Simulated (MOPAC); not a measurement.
CH$_{3}$AlF$_{2}$O: geometry relaxation (part 1 of 3)

System: CH$_{3}$AlF$_{2}$O, SMILES C[O][Al]([F])[F].
Method: PM6, closed shell (MOPAC 23.2.5).

The atoms were displaced at random from an optimised geometry.

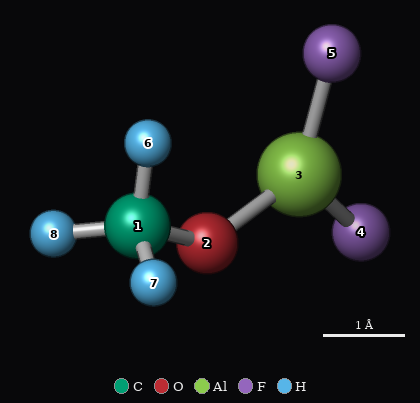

**Figure 1.** The structure as given in the input (ball-and-stick view, seen at a tilt; atoms are numbered from 1 in the order of the input). Sticks mark near contacts.

## Results in brief

| quantity | value |
| --- | --- |
| outcome | converged |
| total energy | −53.428874 hartree |
| dispersion energy | 0.000000 hartree |
| heat of formation | −266.82 kcal/mol |
| basis functions | 28 |
| largest force | 0.001 eV/Å |
| HOMO | −10.97 eV |
| LUMO | 1.35 eV |
| dipole moment | 2.44 D |
| hardware | 1 thread of Arm Neoverse N1, 16 GiB of memory available, shared host |
| peak memory | 0.073 GiB |

MOPAC's energies along a path are heats of formation.

## Input (calc.mop)
```
PM6 DISP GNORM=0.05 SINGLET CYCLES=300 PRECISE GRADIENTS AUX(PRECISION=6) T=10M THREADS=1
CH3AlF2O charge 0
C[O][Al]([F])[F]
C     -0.250466     0.890652     0.900277
O     -0.446510    -0.325116     0.234661
Al     0.223918    -1.156065    -1.044380
F     -0.403461    -2.606024    -1.476923
F      1.505558    -0.592613    -1.844483
H      0.609933     1.443572     0.458205
H     -0.047913     0.712544     1.941505
H     -1.137180     1.532150     0.809078
```

Command:
```bash
mopac calc.mop
```

## What the program printed
```
MOPAC v23.2.5
PM6 CALCULATION RESULTS

 *  PM6        - The PM6 Hamiltonian to be used
 *  SINGLET    - SPIN STATE DEFINED AS A SINGLET
 *  PRECISE    - TIGHTER CRITERIA TO BE USED
 *  THREADS=1  - MULTI-THREADING NOT USED
 *  CYCLES=    - DO A MAXIMUM OF 300 STEPS
 *  GNORM      - EXIT WHEN GRADIENT NORM DROPS BELOW 0.050
 *  AUX        - OUTPUT AUXILIARY INFORMATION
 *  GRADIENTS  - ALL GRADIENTS TO BE PRINTED
 *  DISP       - PRINT DISPERSION AND HYDROGEN BOND ENERGIES
PM6 DISP GNORM=0.05 SINGLET CYCLES=300 PRECISE GRADIENTS AUX(PRECISION=6) T=10M THREADS=1
 CH3AlF2O charge 0
 C[O][Al]([F])[F]
   ATOM   CHEMICAL          X               Y               Z
  NUMBER   SYMBOL      (ANGSTROMS)     (ANGSTROMS)     (ANGSTROMS)

     1       C         -0.25046600  *   0.89065200  *   0.90027700  *
     2       O         -0.44651000  *  -0.32511600  *   0.23466100  *
     3      Al          0.22391800  *  -1.15606500  *  -1.04438000  *
     4       F         -0.40346100  *  -2.60602400  *  -1.47692300  *
     5       F          1.50555800  *  -0.59261300  *  -1.84448300  *
     6       H          0.60993300  *   1.44357200  *   0.45820500  *
     7       H         -0.04791300  *   0.71254400  *   1.94150500  *
     8       H         -1.13718000  *   1.53215000  *   0.80907800  *

          CARTESIAN COORDINATES

    NO.       ATOM           X           Y           Z

     1         C         -0.2505      0.8907      0.9003
     2         O         -0.4465     -0.3251      0.2347
     3        Al          0.2239     -1.1561     -1.0444
     4         F         -0.4035     -2.6060     -1.4769
     5         F          1.5056     -0.5926     -1.8445
     6         H          0.6099      1.4436      0.4582
     7         H         -0.0479      0.7125      1.9415
     8         H         -1.1372      1.5322      0.8091

           Empirical Formula: C H3 O Al F2  =     8 atoms

      MOLECULAR POINT GROUP   :   Cs

 SINGLET STATE CALCULATION

      RHF CALCULATION, NO. OF DOUBLY OCCUPIED LEVELS = 15

          Geometry optimization using EF

          DIAGONAL MATRIX USED AS START HESSIAN
```

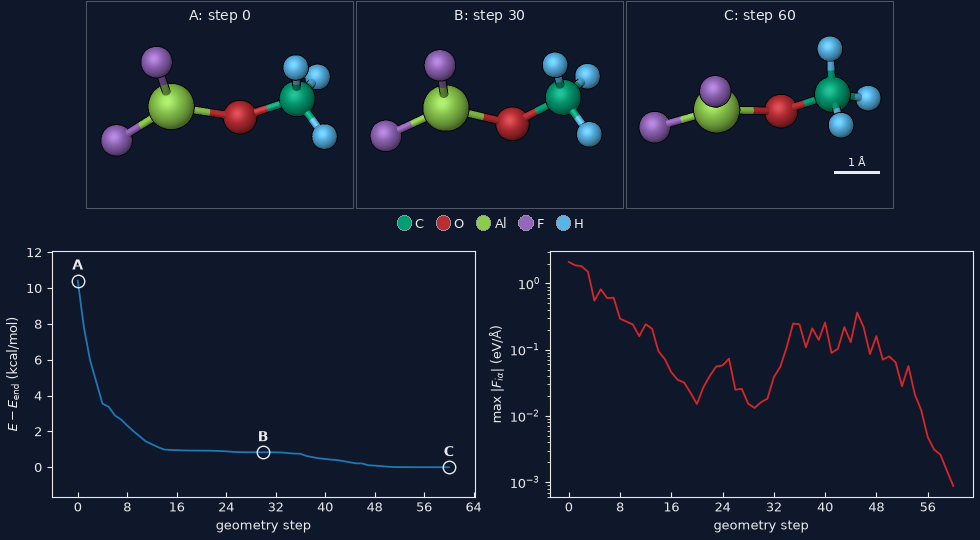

**Figure 2.** Frames of the relaxation (ball-and-stick view, seen at an oblique angle) above the curves, on which the letters mark them (steps are counted from 0).

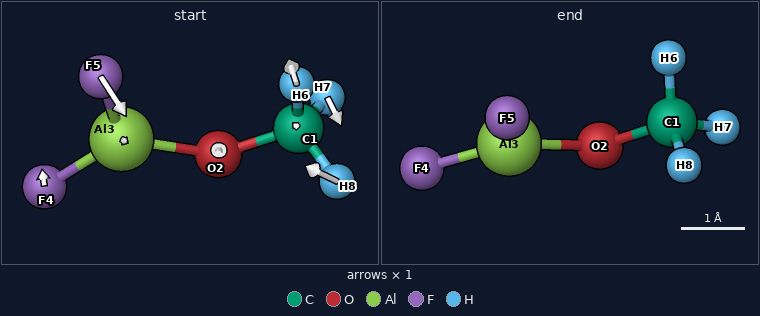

**Figure 3.** Before (left) and after (right) the relaxation, at one scale (ball-and-stick view, seen at an oblique angle). The white arrows give the displacements, at true length. The energy falls by 10.4 kcal/mol in 60 geometry steps. The largest force component goes from 2.1 to 0.00088 eV/Å. The atom that moves furthest after the best rigid fit is F5 (0.84 Å). Largest moves by element: F 0.84 Å, H 0.80 Å, O 0.44 Å, Al 0.15 Å, C 0.15 Å. Distances before and after: O2–Al3 1.666 → 1.714 Å, C1–O2 1.400 → 1.445 Å, C1–H7 1.076 → 1.101 Å, Al3–F4 1.638 → 1.619 Å. Among the angles that change: C1–O2–Al3 137.9° → 113.6°, O2–C1–H7 110.1° → 102.3°, H6–C1–H8 107.5° → 111.3°. (Atoms are counted from 1 in the order of the input.)

```
 CYCLE:     1 TIME:   0.008 TIME LEFT: 10.00M  GRAD.:    92.619 HEAT: -256.3949
 CYCLE:     2 TIME:   0.008 TIME LEFT: 10.00M  GRAD.:    84.524 HEAT: -259.0202
 CYCLE:     3 TIME:   0.008 TIME LEFT: 10.00M  GRAD.:    71.264 HEAT: -260.8484
 CYCLE:     4 TIME:   0.008 TIME LEFT: 10.00M  GRAD.:    57.561 HEAT: -262.0641
 CYCLE:     5 TIME:   0.008 TIME LEFT: 10.00M  GRAD.:    24.940 HEAT: -263.2676
 CYCLE:     6 TIME:   0.008 TIME LEFT: 10.00M  GRAD.:    35.671 HEAT: -263.4430
 CYCLE:     7 TIME:   0.000 TIME LEFT: 10.00M  GRAD.:    27.337 HEAT: -263.9249
 CYCLE:     8 TIME:   0.008 TIME LEFT: 10.00M  GRAD.:    30.709 HEAT: -264.1515
 CYCLE:     9 TIME:   0.008 TIME LEFT: 10.00M  GRAD.:    17.343 HEAT: -264.4921
 CYCLE:    10 TIME:   0.000 TIME LEFT: 10.00M  GRAD.:    14.739 HEAT: -264.8020
 CYCLE:    11 TIME:   0.008 TIME LEFT: 10.00M  GRAD.:    11.141 HEAT: -265.0901
 CYCLE:    12 TIME:   0.000 TIME LEFT: 10.00M  GRAD.:     8.053 HEAT: -265.3728
 CYCLE:    13 TIME:   0.008 TIME LEFT: 10.00M  GRAD.:     9.697 HEAT: -265.5332
 CYCLE:    14 TIME:   0.008 TIME LEFT: 10.00M  GRAD.:     8.823 HEAT: -265.6998
 CYCLE:    15 TIME:   0.000 TIME LEFT: 10.00M  GRAD.:     4.526 HEAT: -265.8320
 CYCLE:    16 TIME:   0.008 TIME LEFT: 10.00M  GRAD.:     2.688 HEAT: -265.8506
 CYCLE:    17 TIME:   0.000 TIME LEFT: 10.00M  GRAD.:     2.042 HEAT: -265.8634
 CYCLE:    18 TIME:   0.008 TIME LEFT: 10.00M  GRAD.:     2.003 HEAT: -265.8774
 CYCLE:    19 TIME:   0.008 TIME LEFT: 10.00M  GRAD.:     1.490 HEAT: -265.8842
 CYCLE:    20 TIME:   0.000 TIME LEFT: 10.00M  GRAD.:     1.102 HEAT: -265.8876
 CYCLE:    21 TIME:   0.008 TIME LEFT: 10.00M  GRAD.:     1.042 HEAT: -265.8901
 CYCLE:    22 TIME:   0.008 TIME LEFT: 10.00M  GRAD.:     1.291 HEAT: -265.8935
 CYCLE:    23 TIME:   0.000 TIME LEFT: 10.00M  GRAD.:     1.802 HEAT: -265.8990
 CYCLE:    24 TIME:   0.008 TIME LEFT: 10.00M  GRAD.:     2.818 HEAT: -265.9118
 CYCLE:    25 TIME:   0.000 TIME LEFT: 10.00M  GRAD.:     2.989 HEAT: -265.9263
 CYCLE:    26 TIME:   0.008 TIME LEFT: 10.00M  GRAD.:     4.224 HEAT: -265.9583
 CYCLE:    27 TIME:   0.008 TIME LEFT: 10.00M  GRAD.:     1.831 HEAT: -265.9716
 CYCLE:    28 TIME:   0.000 TIME LEFT: 10.00M  GRAD.:     1.115 HEAT: -265.9774
 CYCLE:    29 TIME:   0.008 TIME LEFT: 10.00M  GRAD.:     0.674 HEAT: -265.9807
 CYCLE:    30 TIME:   0.008 TIME LEFT: 10.00M  GRAD.:     0.610 HEAT: -265.9816
 CYCLE:    31 TIME:   0.000 TIME LEFT: 10.00M  GRAD.:     0.693 HEAT: -265.9826
 CYCLE:    32 TIME:   0.008 TIME LEFT: 10.00M  GRAD.:     0.890 HEAT: -265.9838
 CYCLE:    33 TIME:   0.008 TIME LEFT: 10.00M  GRAD.:     1.600 HEAT: -265.9877
 CYCLE:    34 TIME:   0.000 TIME LEFT: 10.00M  GRAD.:     2.188 HEAT: -265.9943
 CYCLE:    35 TIME:   0.008 TIME LEFT: 10.00M  GRAD.:     4.918 HEAT: -266.0279
 CYCLE:    36 TIME:   0.008 TIME LEFT: 10.00M  GRAD.:     9.317 HEAT: -266.0546
 CYCLE:    37 TIME:   0.008 TIME LEFT: 10.00M  GRAD.:    10.496 HEAT: -266.0643
 CYCLE:    38 TIME:   0.008 TIME LEFT: 10.00M  GRAD.:     5.019 HEAT: -266.1889
 CYCLE:    39 TIME:   0.000 TIME LEFT: 10.00M  GRAD.:     9.935 HEAT: -266.2574
 CYCLE:    40 TIME:   0.008 TIME LEFT: 10.00M  GRAD.:     5.773 HEAT: -266.3158
 CYCLE:    41 TIME:   0.000 TIME LEFT: 10.00M  GRAD.:     9.182 HEAT: -266.3535
 CYCLE:    42 TIME:   0.008 TIME LEFT: 10.00M  GRAD.:     3.275 HEAT: -266.3943
 CYCLE:    43 TIME:   0.008 TIME LEFT: 10.00M  GRAD.:     3.958 HEAT: -266.4185
 CYCLE:    44 TIME:   0.000 TIME LEFT: 10.00M  GRAD.:     9.676 HEAT: -266.4802
 CYCLE:    45 TIME:   0.008 TIME LEFT: 10.00M  GRAD.:     6.404 HEAT: -266.5424
 CYCLE:    46 TIME:   0.000 TIME LEFT: 10.00M  GRAD.:    12.703 HEAT: -266.6001
 CYCLE:    47 TIME:   0.008 TIME LEFT: 10.00M  GRAD.:    11.425 HEAT: -266.6056
 CYCLE:    48 TIME:   0.008 TIME LEFT: 10.00M  GRAD.:     2.835 HEAT: -266.7076
 CYCLE:    49 TIME:   0.000 TIME LEFT: 10.00M  GRAD.:     6.015 HEAT: -266.7287
 CYCLE:    50 TIME:   0.008 TIME LEFT: 10.00M  GRAD.:     2.569 HEAT: -266.7514
 CYCLE:    51 TIME:   0.008 TIME LEFT: 10.00M  GRAD.:     2.792 HEAT: -266.7859
 CYCLE:    52 TIME:   0.000 TIME LEFT: 10.00M  GRAD.:     2.795 HEAT: -266.8036
 CYCLE:    53 TIME:   0.008 TIME LEFT: 10.00M  GRAD.:     1.137 HEAT: -266.8094
 CYCLE:    54 TIME:   0.008 TIME LEFT: 10.00M  GRAD.:     2.628 HEAT: -266.8109
 CYCLE:    55 TIME:   0.000 TIME LEFT: 10.00M  GRAD.:     0.751 HEAT: -266.8152
 CYCLE:    56 TIME:   0.008 TIME LEFT: 10.00M  GRAD.:     0.506 HEAT: -266.8162
 CYCLE:    57 TIME:   0.008 TIME LEFT:  9.99M  GRAD.:     0.258 HEAT: -266.8168
 CYCLE:    58 TIME:   0.000 TIME LEFT:  9.99M  GRAD.:     0.158 HEAT: -266.8169
 CYCLE:    59 TIME:   0.008 TIME LEFT:  9.99M  GRAD.:     0.123 HEAT: -266.8169
 CYCLE:    60 TIME:   0.000 TIME LEFT:  9.99M  GRAD.:     0.096 HEAT: -266.8170
 CYCLE:    61 TIME:   0.008 TIME LEFT:  9.99M  GRAD.:     0.050 HEAT: -266.8170

     GRADIENT =  0.04951 IS LESS THAN CUTOFF =  0.05000

 -------------------------------------------------------------------------------
 PM6 DISP GNORM=0.05 SINGLET CYCLES=300 PRECISE GRADIENTS AUX(PRECISION=6) T=10M THREADS=1
 CH3AlF2O charge 0
 C[O][Al]([F])[F]

     GEOMETRY OPTIMISED USING EIGENVECTOR FOLLOWING (EF).
     SCF FIELD WAS ACHIEVED

                              PM6 CALCULATION

          FINAL HEAT OF FORMATION =       -266.81699 KCAL/MOL =   -1116.36227 KJ/MOL

          TOTAL ENERGY            =     -33527.12486 KCAL/MOL = ELECTRONIC ENERGY + CORE-CORE REPULSION
          ENERGY OF ATOMS         =      33260.30787 KCAL/MOL
                              SUM =       -266.81699 KCAL/MOL
          DISPERSION ENERGY       =          0.00000 KCAL/MOL
                              SUM =       -266.81699 KCAL/MOL = FINAL HEAT OF FORMATION

          TOTAL ENERGY            =      -1453.87374 EV
          ELECTRONIC ENERGY       =      -3369.78868 EV
          CORE-CORE REPULSION     =       1915.91494 EV
          COSMO AREA              =        114.60 SQUARE ANGSTROMS
          COSMO VOLUME            =        102.43 CUBIC ANGSTROMS

          GRADIENT NORM           =          0.04951          =       0.01751 PER ATOM
          IONIZATION POTENTIAL    =         10.971536 EV
          HOMO LUMO ENERGIES (EV) =        -10.972  1.348
          NO. OF FILLED LEVELS    =         15
          MOLECULAR WEIGHT        =         96.0124         POINT GROUP:  Cs

          MOLECULAR DIMENSIONS (Angstroms)

            Atom       Atom       Distance
            H     7    F     4     4.87974
            F     5    O     2     2.50823
            H     6    H     8     1.80967

          SCF CALCULATIONS        =         66

          WALL-CLOCK TIME         =      0.336 SECONDS
          COMPUTATION TIME        =      0.257 SECONDS

       FINAL  POINT  AND  DERIVATIVES

   PARAMETER     ATOM    TYPE            VALUE        GRADIENT
      1          1  C    CARTESIAN X    -0.060910     -0.003426  KCAL/ANGSTROM
      2          1  C    CARTESIAN Y     0.828503      0.003506  KCAL/ANGSTROM
      3          1  C    CARTESIAN Z     0.764435      0.004791  KCAL/ANGSTROM
      4          2  O    CARTESIAN X    -0.547214      0.018615  KCAL/ANGSTROM
      5          2  O    CARTESIAN Y    -0.492408      0.003074  KCAL/ANGSTROM
      6          2  O    CARTESIAN Z     0.438368     -0.014105  KCAL/ANGSTROM
      7          3 Al    CARTESIAN X     0.152249     -0.020318  KCAL/ANGSTROM
      8          3 Al    CARTESIAN Y    -1.149086     -0.000380  KCAL/ANGSTROM
      9          3 Al    CARTESIAN Z    -0.982445      0.006789  KCAL/ANGSTROM
     10          4  F    CARTESIAN X    -0.277601      0.008529  KCAL/ANGSTROM
     11          4  F    CARTESIAN Y    -2.623352      0.010982  KCAL/ANGSTROM
     12          4  F    CARTESIAN Z    -1.495160      0.007788  KCAL/ANGSTROM
     13          5  F    CARTESIAN X     1.255586      0.006660  KCAL/ANGSTROM
     14          5  F    CARTESIAN Y    -0.328411     -0.004898  KCAL/ANGSTROM
     15          5  F    CARTESIAN Z    -1.852946     -0.007407  KCAL/ANGSTROM
     16          6  H    CARTESIAN X     1.012936     -0.020261  KCAL/ANGSTROM
     17          6  H    CARTESIAN Y     0.833046     -0.005238  KCAL/ANGSTROM
     18          6  H    CARTESIAN Z     0.984211     -0.012110  KCAL/ANGSTROM
     19          7  H    CARTESIAN X    -0.619395     -0.000016  KCAL/ANGSTROM
     20          7  H    CARTESIAN Y     1.062652      0.002938  KCAL/ANGSTROM
     21          7  H    CARTESIAN Z     1.684215     -0.000436  KCAL/ANGSTROM
     22          8  H    CARTESIAN X    -0.312179      0.010218  KCAL/ANGSTROM
     23          8  H    CARTESIAN Y     1.565700     -0.009985  KCAL/ANGSTROM
     24          8  H    CARTESIAN Z    -0.006846      0.014691  KCAL/ANGSTROM

   ATOM   CHEMICAL          X               Y               Z
  NUMBER   SYMBOL      (ANGSTROMS)     (ANGSTROMS)     (ANGSTROMS)

     1       C         -0.06090969  *   0.82850280  *   0.76443523  *
     2       O         -0.54721415  *  -0.49240836  *   0.43836812  *
     3      Al          0.15224909  *  -1.14908578  *  -0.98244534  *
     4       F         -0.27760120  *  -2.62335173  *  -1.49515982  *
     5       F          1.25558622  *  -0.32841060  *  -1.85294553  *
     6       H          1.01293625  *   0.83304555  *   0.98421091  *
     7       H         -0.61939505  *   1.06265238  *   1.68421521  *
     8       H         -0.31217947  *   1.56570002  *  -0.00684588  *

                             CARTESIAN COORDINATES

   1    C       -0.060909686     0.828502803     0.764435235
   2    O       -0.547214153    -0.492408357     0.438368121
   3   Al        0.152249088    -1.149085783    -0.982445335
   4    F       -0.277601198    -2.623351733    -1.495159816
   5    F        1.255586220    -0.328410601    -1.852945530
   6    H        1.012936249     0.833045546     0.984210914
   7    H       -0.619395054     1.062652382     1.684215208
   8    H       -0.312179468     1.565700022    -0.006845878

           Empirical Formula: C H3 O Al F2  =     8 atoms

      MOLECULAR POINT GROUP   :   Cs

                  EIGENVALUES
 -39.48002 -38.82229 -29.21948 -24.39215 -17.38973 -15.96837 -15.75237 -15.74102
 -15.04971 -14.82965 -14.77738 -14.56224 -14.23289 -12.00103 -10.97154   1.34760
   2.18385   2.93387   4.99550   5.08272   5.18639   5.55087   5.85019  85.64419
  85.71802  85.95742  87.65327  87.75962

              NET ATOMIC CHARGES AND DIPOLE CONTRIBUTIONS

  ATOM NO.   TYPE          CHARGE      No. of ELECS.   s-Pop       p-Pop       d-Pop
    1          C          -0.150433        4.1504     1.08679     3.06365
    2          O          -0.553959        6.5540     1.85332     4.70064
    3         Al           1.160552        1.8394     0.68622     1.06524     0.08798
    4          F          -0.412900        7.4129     1.96251     5.45039
    5          F          -0.441328        7.4413     1.96327     5.47806
    6          H           0.125444        0.8746     0.87456
    7          H           0.147167        0.8528     0.85283
    8          H           0.125456        0.8745     0.87454
 DIPOLE           X         Y         Z       TOTAL
 POINT-CHG.     0.222     2.402     1.477     2.828
 HYBRID         0.060    -0.285    -0.292     0.412
 SUM            0.282     2.117     1.186     2.443

          ATOMIC ORBITAL ELECTRON POPULATIONS

     Atom    s        px        py        pz      x^2-y^2     xz        z^2       yz        xy
    1  C   1.08679   1.10722   0.84319   1.11324
    2  O   1.85332   1.69902   1.38935   1.61226
    3 Al   0.68622   0.29173   0.39914   0.37437   0.01612   0.01624   0.01718   0.02236   0.01608
    4  F   1.96251   1.92784   1.60310   1.91945
    5  F   1.96327   1.77013   1.85971   1.84821
    6  H   0.87456
    7  H   0.85283
    8  H   0.87454

 *                    *
 * JOB ENDED NORMALLY *
 *                    *

 TOTAL JOB TIME:             0.34 SECONDS

 == MOPAC DONE ==
```

## Trajectory as extended XYZ (Å, eV, eV/Å), 61 frames, from step=0 to step=60
```
8
Properties=species:S:1:pos:R:3:forces:R:3 step=0 energy=-11.11833
C    -0.2505    0.8907    0.9003    1.4466   1.1702  -1.2583
O    -0.4465   -0.3251    0.2347   -2.1143  -0.4123   1.7491
Al    0.2239   -1.1561   -1.0444    0.3158  -0.8609  -0.8749
F    -0.4035   -2.6060   -1.4769    0.2851   0.7675   0.2410
F     1.5056   -0.5926   -1.8445    0.4236   0.1531  -0.3333
H     0.6099    1.4436    0.4582   -0.1731   0.0204   0.2196
H    -0.0479    0.7125    1.9415    0.0317  -0.4822   0.4595
H    -1.1372    1.5321    0.8091   -0.2154  -0.3558  -0.2028
8
Properties=species:S:1:pos:R:3:forces:R:3 step=1 energy=-11.23218
C    -0.2310    0.9139    0.8633    0.4450   0.1030   0.7712
O    -0.4822   -0.3383    0.2963   -0.5526  -1.7672  -0.8786
Al    0.2287   -1.1770   -1.0720   -0.2646   1.8840   1.7405
F    -0.3985   -2.5869   -1.4756   -0.3315  -0.6790  -0.2138
F     1.5141   -0.5878   -1.8453    0.3338   0.1749  -0.2587
H     0.6066    1.4430    0.4690    0.5373   0.3410  -0.3315
H    -0.0489    0.6992    1.9591   -0.0538   0.0593  -0.5946
H    -1.1414    1.5226    0.8035   -0.1137  -0.1160  -0.2344
8
Properties=species:S:1:pos:R:3:forces:R:3 step=2 energy=-11.31146
C    -0.2044    0.9388    0.8537   -0.9264  -1.8240   0.5395
O    -0.5178   -0.3904    0.2981   -0.3547   0.8872   0.7727
Al    0.2296   -1.1507   -1.0275    0.5670   0.1629  -0.5032
F    -0.4016   -2.5880   -1.4890    0.2912   0.6002   0.1755
F     1.5274   -0.5877   -1.8685   -0.6543  -0.2129   0.4566
H     0.6127    1.4507    0.4591    0.8888   0.3794  -0.6145
H    -0.0494    0.6903    1.9436    0.0360   0.1670  -0.6058
H    -1.1451    1.5131    0.7837    0.1523  -0.1598  -0.2208
8
Properties=species:S:1:pos:R:3:forces:R:3 step=3 energy=-11.36418
C    -0.2063    0.9024    0.8660   -0.2435   0.2957  -1.4996
O    -0.5330   -0.3904    0.3206   -0.0467  -0.2039  -0.2873
Al    0.2387   -1.1259   -1.0333   -0.6016  -0.4754   0.3551
F    -0.3996   -2.5796   -1.4834    0.4452   1.0176   0.2808
F     1.5251   -0.6000   -1.8672   -0.0109   0.1384   0.0517
H     0.6309    1.4670    0.4095   -0.2412  -0.4429   0.0916
H    -0.0486    0.6953    1.8912    0.3270  -0.0619   1.0374
H    -1.1434    1.5069    0.7534    0.3718  -0.2675  -0.0298
```
